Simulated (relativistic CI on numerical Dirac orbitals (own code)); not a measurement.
**Relativistic CI calculation for Md⁹³⁺**

Md⁹³⁺. Computed at this level: Dirac-Coulomb-Breit CI, KLI orbitals optimised for each configuration, model QED (radiative potential, 1s self-energy scaled to tabulated hydrogen-like ionisation energies) (relativistic CI on numerical Dirac orbitals, in-house).

**Input**
```
atom Md  Z=101  charge=93  electrons=8
nucleus A=258  rms_radius_fm=5.8921
hamiltonian dirac-coulomb  breit=on  qed=on  c_scale=1
orbitals kli  potential=per-configuration
slater_scale 1
correlation none
mixing on
configurations
  [He] 2s2 2p4
  [He] 2s 2p5
  [He] 2p6
  [He] 2s2 2p3 3s
  [He] 2s2 2p3 3p
  [He] 2s2 2p3 3d
  [He] 2p5 3s
  [He] 2p5 3p
  [He] 2p5 3d
  [He] 2s 2p4 3s
  [He] 2s 2p4 3p
  [He] 2s 2p4 3d
  [He] 2s2 2p3 4s
  [He] 2s2 2p3 4p
  [He] 2s2 2p3 4d
  [He] 2s2 2p3 4f
end
```

Hardware: 1 CPU thread, shared host.

The program writes its results to a structured record and prints no log; tables and figures of this report are taken from that record.

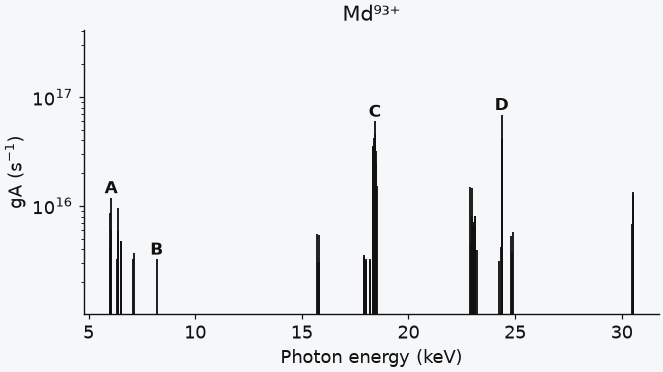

**Figure 1.** The stronger electric dipole lines (weighted rates gA) for Md⁹³⁺ (mendelevium, Z = 101). A: 2s² 2p³ 4f [2p₃/₂ 4f₇/₂] J = 5 → 2s² 2p³ 3d [2p₃/₂ 3d₅/₂] J = 4, 6.057 keV, gA = 1.2×10¹⁶ s⁻¹; B: 2s² 2p³ 4d [2p₁/₂ (2p₃/₂)² 4d₃/₂] J = 4 → 2s² 2p³ 3p [2p₁/₂ (2p₃/₂)² 3p₁/₂] J = 3, 8.197 keV, gA = 3.2×10¹⁵ s⁻¹; C: 2s² 2p³ 3d [2p₃/₂ 3d₅/₂] J = 3 → 2s² 2p⁴ [(2p₃/₂)²] J = 2, 18.42 keV, gA = 6.0×10¹⁶ s⁻¹; D: 2s² 2p³ 3d [2p₁/₂ (2p₃/₂)² 3d₃/₂] J = 3 → 2s² 2p⁴ [(2p₃/₂)²] J = 2, 24.37 keV, gA = 6.9×10¹⁶ s⁻¹. The strongest, D, lies in the X-ray region.

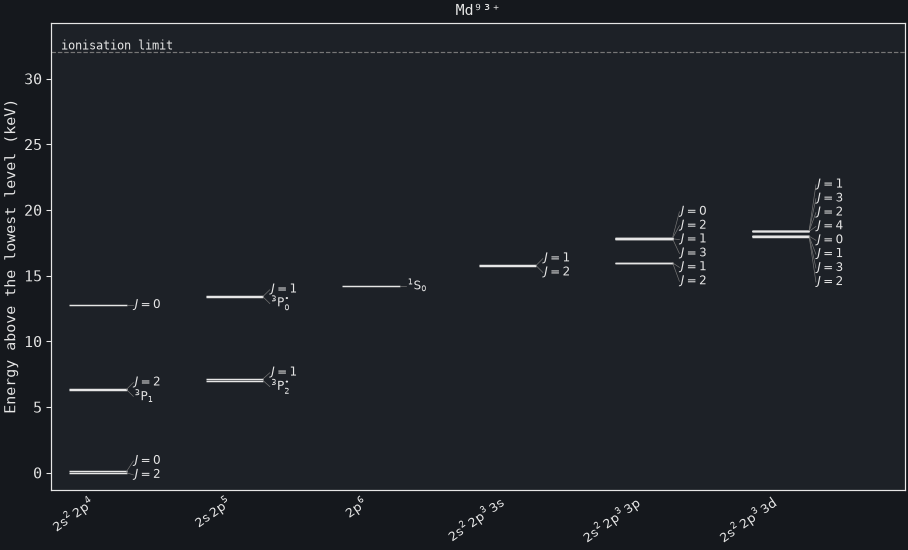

**Figure 2.** Level diagram of Md⁹³⁺. The lowest level is 2s² 2p⁴ [(2p₃/₂)²] J = 2. The first excited level, 2s² 2p⁴ [(2p₃/₂)²] J = 0, lies at 0.0998 keV. The lowest level of opposite parity, 2s 2p⁵ ³P°₂, is at 7.02 keV. The levels are close to jj coupling (mean leading weight 56 % in LS and 100 % in jj).

```
Configuration                   Level  E (keV)  LS purity (%)
      2s² 2p⁴        [(2p₃/₂)²] J = 2        0             67
      2s² 2p⁴        [(2p₃/₂)²] J = 0  0.09979             66
      2s² 2p⁴                     ³P₁    6.337            100
      2s² 2p⁴  [2p₁/₂ (2p₃/₂)³] J = 2    6.351             67
       2s 2p⁵                    ³P°₂    7.019            100
       2s 2p⁵     [2s (2p₃/₂)³] J = 1    7.156             65
      2s² 2p⁴        [(2p₃/₂)⁴] J = 0    12.76             66
       2s 2p⁵                    ³P°₀    13.39            100
       2s 2p⁵        [2s 2p₁/₂] J = 1    13.43             65
          2p⁶                     ¹S₀    14.24            100
   2s² 2p³ 3s        [2p₃/₂ 3s] J = 2    15.77             50
   2s² 2p³ 3s        [2p₃/₂ 3s] J = 1    15.79             33
   2s² 2p³ 3p     [2p₃/₂ 3p₁/₂] J = 2    15.98             26
   2s² 2p³ 3p     [2p₃/₂ 3p₁/₂] J = 1    15.98             33
   2s² 2p³ 3p     [2p₃/₂ 3p₃/₂] J = 3    17.81             51
   2s² 2p³ 3p     [2p₃/₂ 3p₃/₂] J = 1    17.81             34
   2s² 2p³ 3p     [2p₃/₂ 3p₃/₂] J = 2    17.86             46
   2s² 2p³ 3p     [2p₃/₂ 3p₃/₂] J = 0    17.90             68
```

**Summary**

- outcome: converged
- lowest level: 2s² 2p⁴ [(2p₃/₂)²] J = 2
- first excited level: 2s² 2p⁴ [(2p₃/₂)²] J = 0, 804,852 cm⁻¹
- ionisation energy: 32004.999 eV
- levels computed: 342
- SCF iterations: 99
- wall time: 0.66 s

**Remarks**

To bear in mind: only a limited list of configurations is included, so lower levels can be missing; only lines among the lowest 200 of 342 levels are drawn, so those from 2s² 2p³ 4f, 2p⁵ 3s and 2p⁵ 3p are incomplete.
